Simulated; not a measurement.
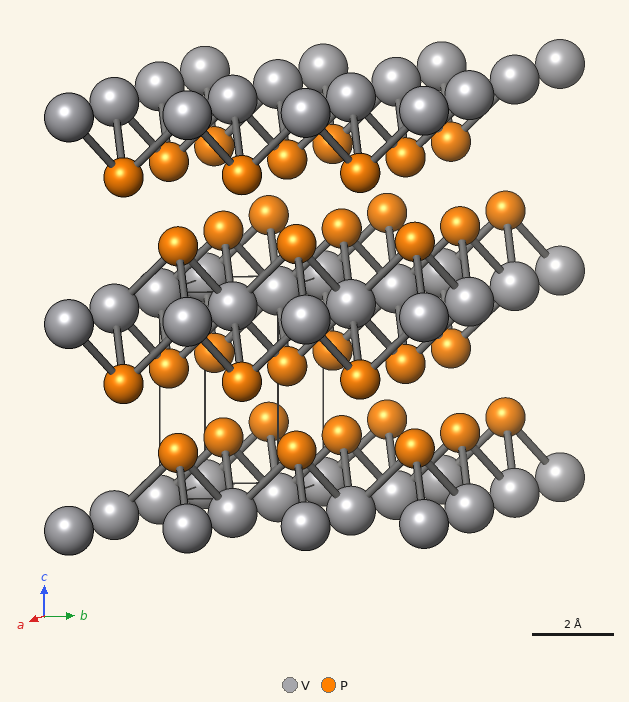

The structure (ball-and-stick view of the cell of the calculation, repeated 3 × 3 × 2, seen slightly off an axis).

Single-point calculation of VP2

- system: VP2 (P-3m1, 3 atoms in the cell)
- method: DFT, PBEsol, plane waves, PAW, spin-polarised

The structure was built on a prototype by a generator; it need not be a known phase.

### Output
```
Engine: dft, aarch64-unknown-linux-gnu
Pseudopotentials: kind: paw
Pseudopotential: V, paw, valence charge 13, recommended cutoff 420 eV (normal), V.paw
Pseudopotential: P, paw, valence charge 5, recommended cutoff 420 eV (normal), P.paw
Functional definition: PBEsol
  exchange = pbesol_x
  correlation = pbesol_c
Crystal: 3 atoms, lattice volume = 39.158 Å³
Basis set: ecut = 420 eV, 749 PW (Γ), exchange–correlation on 40×40×72 points (8 copies of the dense FFT grid, shifted against one another)
Bands: 18, of which v1, the nominal top of the filled ones, is band 12 counted from 1 (11 counted from 0)
Symmetry: 6 space group operations
Space group: P3m1 (ITA 156), of the structure as read, at distance tolerance 3.4e-5 Å
Magnetic group: BNS 156.49 (UNI 1279), of the structure as read, at distance tolerance 3.4e-5 Å
k-points: 100 of 864 (time reversal used)
Non-local potential: V, projectors of the file, l = 0: 3, l = 1: 2, l = 2: 3, l = 3: 1
Non-local potential: P, projectors of the file, l = 0: 2, l = 1: 2, l = 2: 2
PAW form: soft (Blöchl's): semilocal exchange-correlation on the pseudo side does not see the compensation charge
PAW frozen core: V, regenerated for the run's functional, and the local potential with it (the file was generated under x = pbe(κ = 0.804, μ = 0.2195149727645171), c = pbe(β = 0.06672455060314922))
PAW frozen core: P, regenerated for the run's functional, and the local potential with it (the file was generated under x = pbe(κ = 0.804, μ = 0.2195149727645171), c = pbe(β = 0.06672455060314922))
PAW one-centre angular grid: V, 590 points (default); XC on 64 Gauss nodes
PAW one-centre angular grid: P, 110 points (default); XC on 64 Gauss nodes
Initial density: superposition of atomic densities (chi_scale 0.1, normalization cell)
Starting moments: Σ|m| = 5 μB on 3 of 3 sites
Initial wavefunctions: pseudopotential atomic-orbital guess
Functional: x = pbesol(κ = 0.804, μ = 0.12345679012345678), c = pbesol(β = 0.046)
SCF iter   1: F=—  HF=-4365.332222 eV  |F-HF|=—  |Δ(HF+E_count)|=         —  Δρ=8.58e-2 (↑8.58e-2 ↓6.93e-2)  dr2=2.09e0  dr2_m=1.92e0  M=0.419 μB ∫|m|=0.427 μB  β_m=0.30  ethr=3.10e-3  ⟨swp⟩=5.7  Hψ=17943  notcnv=0
Mixer restart at iter 1: flushing history
preconditioner: auto → none  [insulator: Δε(μ)=0.008 eV  Ē_g=9.183 eV  σ=0.005 eV  W_gap=0.75  n_scr=10 (ndim 8)  ℏωp=23.0 eV  f_vac=0.000  D(μ)=1.21/eV (n_scr^D=2)  ε∞_Penn≈7.3]
SCF iter   2: F=—  HF=-4365.339314 eV  |F-HF|=—  |Δ(HF+E_count)|=   7.09e-3  Δρ=5.69e-2 (↑5.69e-2 ↓5.08e-2)  dr2=1.83e-1  dr2_m=9.88e-1  M=0.340 μB ∫|m|=0.346 μB  β_m=0.43  ethr=3.10e-3  ⟨swp⟩=2.5  Hψ=7097  notcnv=0  defer=285
SCF iter   3: F=—  HF=-4366.348291 eV  |F-HF|=—  |Δ(HF+E_count)|=    1.01e0  Δρ=2.95e-2 (↑2.37e-2 ↓2.95e-2)  dr2=5.79e-1  dr2_m=1.95e-1  M=0.206 μB ∫|m|=0.209 μB  β_m=0.43  ethr=7.94e-4  ⟨swp⟩=2.5  Hψ=7191  notcnv=0  defer=285
SCF iter   4: F=—  HF=-4366.644891 eV  |F-HF|=—  |Δ(HF+E_count)|=   2.97e-1  Δρ=1.31e-2 (↑1.31e-2 ↓1.02e-2)  dr2=6.40e-2  dr2_m=4.08e-2  M=0.091 μB ∫|m|=0.094 μB  β_m=0.42  ethr=7.94e-4  ⟨swp⟩=3.5  Hψ=8728  notcnv=0  defer=297
SCF iter   5: F=—  HF=-4366.685690 eV  |F-HF|=—  |Δ(HF+E_count)|=   4.08e-2  Δρ=1.91e-3 (↑1.69e-3 ↓1.91e-3)  dr2=5.86e-4  dr2_m=9.65e-4  M=0.016 μB ∫|m|=0.023 μB  β_m=0.57  ethr=2.78e-4  ⟨swp⟩=2.2  Hψ=5135  notcnv=0  defer=297
SCF iter   6: F=—  HF=-4366.685969 eV  |F-HF|=—  |Δ(HF+E_count)|=   2.79e-4  Δρ=5.59e-4 (↑5.59e-4 ↓5.24e-4)  dr2=8.65e-4  dr2_m=4.41e-5  M=0.004 μB ∫|m|=0.007 μB  β_m=0.50  ethr=2.55e-6  ⟨swp⟩=2.7  Hψ=6267  notcnv=0  defer=297
SCF iter   7: F=—  HF=-4366.686085 eV  |F-HF|=—  |Δ(HF+E_count)|=         —  Δρ=4.51e-4 (↑2.69e-4 ↓4.51e-4)  dr2=2.98e-4  dr2_m=1.85e-5  M=-0.003 μB ∫|m|=0.003 μB  β_m=0.50  ethr=2.55e-6  ⟨swp⟩=2.1  Hψ=5794  notcnv=0  defer=297
Mixer restart at iter 7: flushing history
iteration 7: the input's own smearing fills from here on; a Gaussian of 0.005 eV has filled iterations ahead of it
SCF iter   8: F=—  HF=-4366.686432 eV  |F-HF|=—  |Δ(HF+E_count)|=   3.46e-4  S|Δr|=    0.00e0  Δρ=1.11e-3 (↑1.11e-3 ↓9.48e-4)  dr2=3.40e-3  dr2_m=6.43e-6  M=-0.002 μB ∫|m|=0.002 μB  β_m=0.25  ethr=1.30e-6  ⟨swp⟩=3.4  Hψ=6755  notcnv=0  defer=297  recentre
SCF iter   9: F=—  HF=-4366.686069 eV  |F-HF|=—  |Δ(HF+E_count)|=   3.62e-4  S|Δr|=    0.00e0  Δρ=2.48e-4 (↑1.56e-4 ↓2.48e-4)  dr2=4.28e-5  dr2_m=1.03e-5  M=-0.002 μB ∫|m|=0.002 μB  β_m=0.35  ethr=1.30e-6  ⟨swp⟩=2.8  Hψ=6158  notcnv=0  defer=297
SCF iter  10: F=—  HF=-4366.686077 eV  |F-HF|=—  |Δ(HF+E_count)|=   7.27e-6  S|Δr|=    0.00e0  Δρ=1.10e-4 (↑1.10e-4 ↓9.17e-5)  dr2=9.24e-6  dr2_m=3.11e-6  M=-0.001 μB ∫|m|=0.002 μB  β_m=0.31  ethr=1.86e-7  ⟨swp⟩=1.8  Hψ=3802  notcnv=0  defer=297
SCF iter  11: F=—  HF=-4366.686079 eV  |F-HF|=—  |Δ(HF+E_count)|=   2.90e-6  S|Δr|=    0.00e0  Δρ=1.55e-5 (↑1.48e-5 ↓1.55e-5)  dr2=8.14e-8  dr2_m=6.26e-8  M=-0.001 μB ∫|m|=0.001 μB  β_m=0.49  ethr=4.35e-10  ⟨swp⟩=12.4  Hψ=23684  notcnv=0
SCF iter  12: F=—  HF=-4366.686079 eV  |F-HF|=—  |Δ(HF+E_count)|=   1.45e-8  S|Δr|=    0.00e0  Δρ=8.87e-6 (↑8.87e-6 ↓6.62e-6)  dr2=1.87e-8  dr2_m=1.81e-8  M=-0.001 μB ∫|m|=0.001 μB  β_m=0.74  ethr=3.54e-10  ⟨swp⟩=6.9  Hψ=15500  notcnv=0
SCF iter  13: F=—  HF=-4366.686079 eV  |F-HF|=—  |Δ(HF+E_count)|=   1.32e-8  S|Δr|=    0.00e0  Δρ=3.74e-6 (↑3.74e-6 ↓2.42e-6)  dr2=1.22e-9  dr2_m=3.24e-9  M=-0.000 μB ∫|m|=0.000 μB  β_m=0.85  ethr=8.14e-11  ⟨swp⟩=6.3  Hψ=15114  notcnv=0
SCF iter  14: F=—  HF=-4366.686079 eV  |F-HF|=—  |Δ(HF+E_count)|=   4.08e-9  S|Δr|=    0.00e0  Δρ=2.02e-6 (↑1.25e-6 ↓2.02e-6)  dr2=8.58e-10  dr2_m=8.71e-10  M=-0.000 μB ∫|m|=0.000 μB  β_m=0.92  ethr=5.30e-12  ⟨swp⟩=6.0  Hψ=14872  notcnv=0
SCF iter  15: F=—  HF=-4366.686079 eV  |F-HF|=—  |Δ(HF+E_count)|=   1.86e-9  S|Δr|=    0.00e0  Δρ=1.53e-6 (↑1.53e-6 ↓9.90e-7)  dr2=1.80e-9  dr2_m=4.27e-10  M=-0.000 μB ∫|m|=0.000 μB  β_m=0.81  ethr=3.73e-12  ⟨swp⟩=6.1  Hψ=14828  notcnv=0
SCF iter  16: F=—  HF=-4366.686079 eV  |F-HF|=—  |Δ(HF+E_count)|=  4.82e-10  S|Δr|=    0.00e0  Δρ=8.85e-7 (↑7.99e-7 ↓8.85e-7)  dr2=9.95e-11  dr2_m=2.32e-10  M=-0.000 μB ∫|m|=0.000 μB  β_m=0.90  ethr=3.73e-12  ⟨swp⟩=6.0  Hψ=14472  notcnv=0
SCF iter  17: F=—  HF=-4366.686079 eV  |F-HF|=—  |Δ(HF+E_count)|=   1.21e-9  S|Δr|=    0.00e0  Δρ=5.29e-7 (↑5.29e-7 ↓4.68e-7)  dr2=4.86e-10  dr2_m=3.16e-11  M=-0.000 μB ∫|m|=0.000 μB  β_m=0.77  ethr=1.00e-12  ⟨swp⟩=6.0  Hψ=14169  notcnv=0
SCF iter  18: F=—  HF=-4366.686079 eV  |F-HF|=—  |Δ(HF+E_count)|=  2.74e-10  S|Δr|=    0.00e0  Δρ=1.02e-6 (↑1.02e-6 ↓9.49e-7)  dr2=2.78e-9  dr2_m=2.63e-11  M=-0.000 μB ∫|m|=0.000 μB  β_m=0.50  ethr=1.00e-12  ⟨swp⟩=5.9  Hψ=13715  notcnv=0  recentre
SCF iter  19: F=-4366.686079 eV  HF=-4366.686079 eV  |F-HF|=3.09e-11  |Δ(HF+E_count)|=  1.63e-10  S|Δr|=    0.00e0  Δρ=1.72e-7 (↑1.36e-7 ↓1.72e-7)  dr2=4.13e-11  dr2_m=3.86e-12  M=-0.000 μB ∫|m|=0.000 μB  ethr=1.00e-12  ⟨swp⟩=5.7  Hψ=13023  notcnv=0
SCF 1 converged in 19 iterations: F = -4366.686079 eV  dr2 = 4.13e-11
  greatest PAW one-centre occupation: 1.000 electrons in one spin orbital (limit 2), on the V atom at site 0 (counted from 0), in its partial waves of l = 0
```

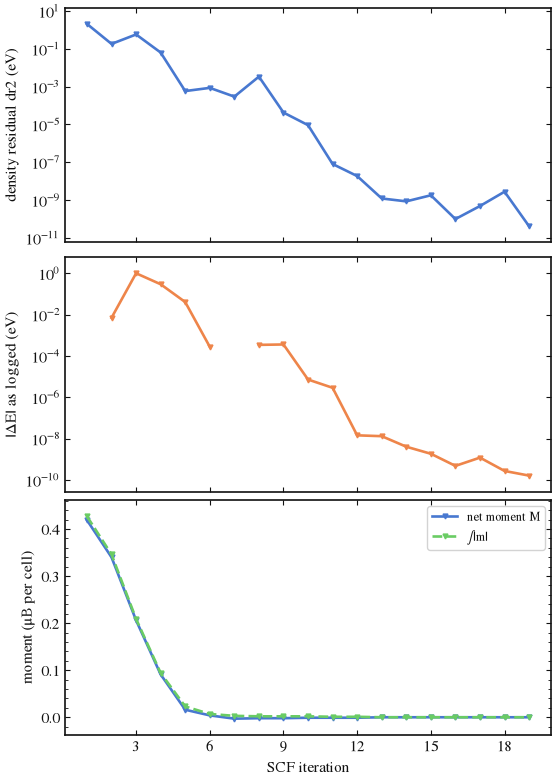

Convergence of the self-consistent field: density residual dr2, size of the energy change and magnetic moment against the SCF iteration. The residual falls unevenly and jumps up by a factor of two or more 5 times on the way down. The net moment goes from 0.4 to 0.0 μB per cell, and ∫|m| falls to zero.

```
WARN: the starting moments were not kept: the SCF closed with an absolute magnetisation of 2.6e-5 μB, where they sum to 5 μB in size (3 sites). That is at most 0.1 of that sum. Measured as dr2_m measures the in/out step, that magnetisation stands 1.1e-10 eV from none, at or under the dr2_threshold of 1.0e-7 eV: it is no larger than a step whose dr2_m would equal this threshold. The system may hold no moment; this SCF shows only that its start led to no more than that. To try another start: raise the starting moments (crystal.atoms[].spin, magnetization.per_species, magnetization.initial_magnetization, or on a non-collinear deck that types none of these the spinor_matrix: blocks that start its atoms; where the total moment is fixed, keep their sum and leave initial_magnetization as it is; typed ones take the place of any that the run laid by itself, positive ones on a crystal's lanthanoids without a Hubbard term where scf.initial_density.shell_occupations: [] is typed) or, if the notice of its spin-set hold's release reads "site moments contracting" or "site moments show no strong build", lengthen the hold (scf.mixing.spin_hold: { on: { confirm: 4 } }). Each may lead to a state that holds a moment. A second SCF, from the converged charge density, with the starting moments and any scf.initial_density.shell_occupations laid on it anew, would have followed, and was not run: the deck does not ask for one (magnetization.retry_lost_moments is false, the default). To let it run, set magnetization.retry_lost_moments: true and run the deck again, where that key's refused combinations let it; where memory then withholds it, that run's warning says so.
this state was not tested for a lower state beside it, because cold or Methfessel-Paxton smearing, or corrected tetrahedra, fill the levels in a way that the test cannot read (fill_not_monotonic; see scf.lower_state_search)
SCF converged after 19 iterations
Magnetization: -0.0000 μB (11.5000 up, 11.5000 down)
Absolute magnetization: 0.0000 μB (∫|ρ↑−ρ↓|, with the PAW one-centre terms)
Spin contamination: 0.0000 ħ² per cell (⟨S²⟩ above its minimum at these occupations)
Per-site moments (μB) at R_I (Å): [(-8.344032530267314e-6, 0.9788475130528295), (-5.017094832574812e-6, 0.9788475130528296), (-5.359118234778837e-6, 0.9788475130528295)]
Free energy (F): -4366.686079 eV
Harris-Foulkes:  -4366.686079 eV  (|F-HF|=3.09e-11)
Internal energy: -4366.686067 eV  (E = F + TS)
E sigma→0 (E₀):  -4366.686075 eV
Entropy (-TS):   -0.000012 eV (-0.004 meV/atom)
Fermi energy:    13.787907 eV
--- Per-component energies (eV) ---
  E_band       = -111.125371
  E_kinetic    = 484.340922
  E_local      = -1414.386978  (includes V_loc(G=0)·N_el)
  E_nonlocal   = 22.817073
  E_hartree    = 650.521083
  E_xc         = -255.183077
  E_vxc        = -291.199037  (∫ρ·V_xc dr)
  E_paw        = -2195.193379  (= ΣΔE_a)
  E_vpaw       = -213.739525  (= ΣTr[D̂ρ^β])
  E_aug_tail   = 0.000262  (compensation charges beyond the density's cutoff)
  E_ewald      = -1659.843844
  E_core_change = 0.241871  (= ΣΔE_core)
  E_smearing   = -0.000012  (= −TS)
  E_closure    = -0.000000  (closes the sum)
  Σ components = -4366.686079   (vs F -4366.686079, Δ=0.00e0)
--- Forces (eV/Å), atoms counted from 1 ---
  atom   1  V      0.00000000     0.00000000     0.00000771
  atom   2  P      0.00000000    -0.00000000     0.00390287
  atom   3  P     -0.00000000     0.00000000    -0.00390696
  max |Σ_I F_I| component: 3.61e-6 eV/Å
--- Stress (GPa, compression-positive) ---
       -0.110833      -0.000000      -0.000000
       -0.000000      -0.110833       0.000000
        0.000000       0.000000       0.142074
  P = ⅓ Tr σ = -0.0265 GPa (-0.265 kbar)
--- Band table (eV; the first three rows and the last of 200) ---
  k-point 0 ↑: bands = ["-49.7702", "-23.7459", "-23.6549", "-23.6549", "-1.3804", "3.5762", "6.6669", "12.8617", "12.8617", "13.3696", "14.5985", "14.5985", "17.7402", "17.7402", "18.1661", "18.1661", "18.4028", "21.2358"]
  k-point 1 ↑: bands = ["-49.7702", "-23.7461", "-23.6549", "-23.6549", "-1.2770", "3.0306", "7.4292", "12.8894", "12.8894", "13.0579", "14.5731", "14.5731", "17.1883", "17.1883", "18.1177", "18.8554", "18.8554", "21.3576"]
  k-point 2 ↑: bands = ["-49.7702", "-23.7465", "-23.6549", "-23.6549", "-1.0294", "2.1913", "8.9431", "12.1150", "12.9475", "12.9475", "14.5257", "14.5257", "16.6889", "16.6889", "17.6712", "19.7094", "19.7094", "21.6965"]
  k-point 99 ↓: bands = ["-49.7254", "-23.8639", "-23.8639", "-23.6816", "4.2685", "4.2685", "8.3950", "8.4399", "8.4399", "10.3123", "12.3646", "12.3646", "15.1515", "15.1515", "16.4351", "20.0149", "20.0149", "21.5352"]
```

### File v_z.tsv
```
# z_ang	v_es[eV]	v_tot_up[eV]	v_tot_dn[eV]
# format = dft-planar-average/11
# xc	pbesol
# density_cutoff_ev	1680
# datasets	V=:simpson_from_first_knot:soft:shift=-654106	P=:simpson_from_first_knot:soft:shift=-560312
# lattice	2.957475902	0.000000000	0.000000000
# lattice	-1.478737951	2.561249262	0.000000000
# lattice	0.000000000	0.000000000	5.169466021
# sites	3
# site	23	0.000000000	0.000000000	0.000000000
# site	15	-0.000000000	1.707499508	1.647847687
# site	15	1.478737951	0.853749754	3.521618334
0.000000	2.822269e0	-1.093977e1	-1.093977e1
0.143596	3.006359e0	-1.063444e1	-1.063444e1
0.287193	3.597275e0	-9.707960e0	-9.707961e0
0.430789	4.670882e0	-8.167593e0	-8.167599e0
0.574385	6.210282e0	-6.142907e0	-6.142917e0
0.717981	7.874975e0	-4.110509e0	-4.110520e0
0.861578	8.738277e0	-3.106821e0	-3.106832e0
1.005174	7.755201e0	-4.176661e0	-4.176670e0
1.148770	5.240795e0	-6.863127e0	-6.863135e0
1.292367	2.420137e0	-9.873323e0	-9.873330e0
1.435963	1.686809e-1	-1.231042e1	-1.231042e1
1.579559	-1.035768e0	-1.357955e1	-1.357956e1
1.723155	-1.020628e0	-1.343945e1	-1.343946e1
1.866752	2.649546e-1	-1.185659e1	-1.185659e1
2.010348	2.719940e0	-9.036013e0	-9.036020e0
2.153944	5.917823e0	-5.532238e0	-5.532247e0
2.297540	9.032334e0	-2.202691e0	-2.202701e0
2.441137	1.115435e1	5.884341e-2	5.883297e-2
2.584733	1.185675e1	8.095219e-1	8.095110e-1
2.728329	1.115435e1	5.884471e-2	5.883334e-2
2.871926	9.032335e0	-2.202689e0	-2.202700e0
3.015522	5.917826e0	-5.532235e0	-5.532246e0
3.159118	2.719943e0	-9.036009e0	-9.036018e0
3.302714	2.649584e-1	-1.185658e1	-1.185659e1
3.446311	-1.020624e0	-1.343945e1	-1.343945e1
3.589907	-1.035764e0	-1.357955e1	-1.357956e1
3.733503	1.686856e-1	-1.231041e1	-1.231042e1
3.877100	2.420142e0	-9.873318e0	-9.873326e0
4.020696	5.240800e0	-6.863123e0	-6.863131e0
4.164292	7.755206e0	-4.176657e0	-4.176666e0
4.307888	8.738281e0	-3.106818e0	-3.106828e0
4.451485	7.874978e0	-4.110507e0	-4.110517e0
4.595081	6.210285e0	-6.142905e0	-6.142914e0
4.738677	4.670884e0	-8.167591e0	-8.167597e0
4.882273	3.597276e0	-9.707959e0	-9.707959e0
5.025870	3.006359e0	-1.063444e1	-1.063444e1
```

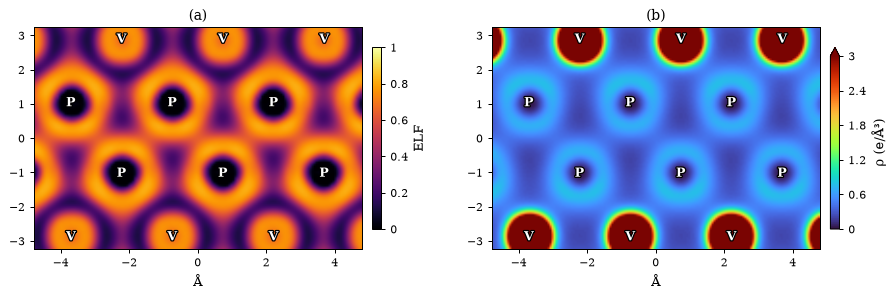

(a) electron localisation function; (b) valence pseudo-density on the (101̄) plane of the conventional cell. Atoms in the plane: V and P. V–P (2.37 Å): the density is about 0.49 e/Å³ at the midpoint; the ELF is about 0.45 at the midpoint. Away from the nuclei the density in this plane falls to 0.21 e/Å³ at its lowest. The strong features right at V lie inside the PAW spheres (semicore, d or f shells) and say nothing about bonding. Core electrons are frozen (PAW), so the fields are smoothed inside the atomic spheres.

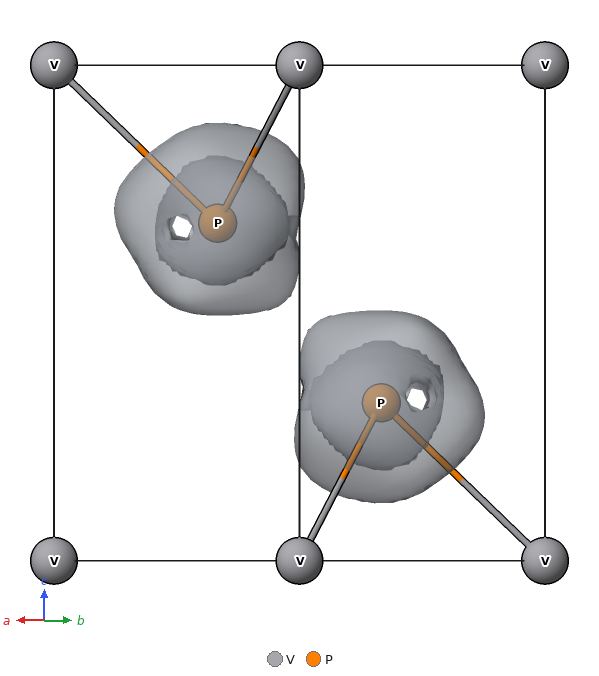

Isosurface of the electron localisation function at 0.7 (grey), seen along [110]. Core shells and regions of very low density are left out. Sticks mark near contacts. The outline is the cell set on symmetry axes. Values along the shortest contacts: V–P (2.37 Å): the ELF is about 0.45 at the midpoint.

This output came from the following input.

### Input
```yaml
crystal:
  lattice:
    - [2.95747590167, 2.886749748862e-11, 0.0]
    - [-1.47873795086, 2.561249261912, 0.0]
    - [0.0, 0.0, 5.169466021]
  atoms:
    - { symbol: V, position: [0.0, 0.0, 0.0], spin: 1.0 }
    - { symbol: P, position: [0.3333333333333, 0.6666666666667, 0.3187655515], spin: 3.0 }
    - { symbol: P, position: [0.6666666666667, 0.3333333333333, 0.6812344485], spin: 1.0 }
basis:
  ecutwfc: 420
  ecutrho_ratio: 4
kpoints:
  mp_grid: { grid: [12, 12, 6] }
hamiltonian:
  xc: pbesol
scf:
  occupations: { method: cold, width: 0.005 }
output:
  forces: true
  stress: true
  write_density: true
  write_potential: true
  elf: true
  volumetric_format: npy
magnetization:
  spin_polarized: true
```

Run as:
```bash
dft run input.yaml --threads 4 --pin off --max-ram 4096MiB --backend cpu --events-out ev --progress --plain --runs-dir out
```

### Results in brief

| quantity | value |
| --- | --- |
| outcome | converged |
| space group (tolerance 0.01 Å) | P-3m1 (164) |
| electrons treated | 23 |
| free energy | −4366.6861 eV |
| Fermi energy | 13.788 eV |
| net moment of the cell | 0.00 μB |
| integrated absolute moment | 0.00 μB |
| pressure | −0.03 GPa |
| largest force (length of the vector) | 0.004 eV/Å |
| hardware | 4 threads of Arm Neoverse N1, 98 GiB of memory available, shared host |
| wall time | 20 s (CPU time 74 s) |
| peak memory | 0.5 GiB |

Settings chosen away from the usual ones: scf.occupations.method = "cold", scf.occupations.width = 0.005, magnetization = {"spin_polarized": true}. The program warns: some starting moments were not kept; the state was not tested for a lower one.
